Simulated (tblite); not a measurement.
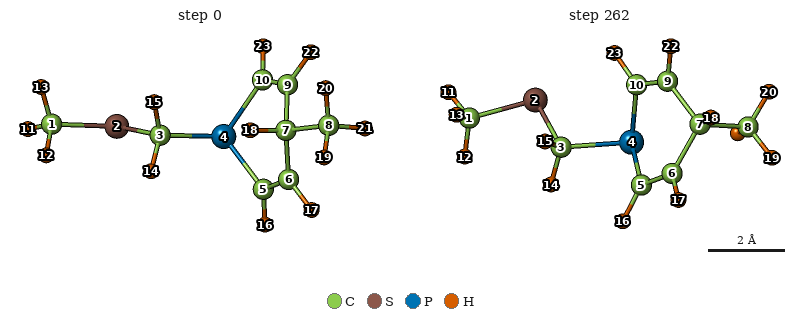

The structure of C8H13PS before (left) and after (right) a relaxation, at one scale.

The picture is a ball-and-stick view, seen at a tilt.

Theory: tblite 0.8.0, GFN2-xTB geometry optimisation, gas phase. 

> Summarise the run.

The energy falls by 142.9 kJ/mol in 262 geometry steps. The largest moves after the best rigid fit, 2.21 Å, are those of H19 and H20. Largest moves by element: H 2.21 Å, C 1.52 Å, S 0.86 Å, P 0.48 Å. Some distances before and after: P4–C10 1.873 → 1.812 Å, C3–P4 1.828 → 1.870 Å, P4–C5 1.853 → 1.813 Å, C3–H15 1.131 → 1.093 Å. Bond angles that change, for instance: C3–P4–C5 114.0° → 96.8°, C1–S2–C3 113.3° → 98.2°, C3–P4–C10 113.4° → 98.4°. Groups turn about C7–C9 by about 80°, C6–C7 by about 80°, P4–C5 by about 55°. Cost: 2.3 s on 1 thread of Arm Neoverse V2, with other jobs on the host.
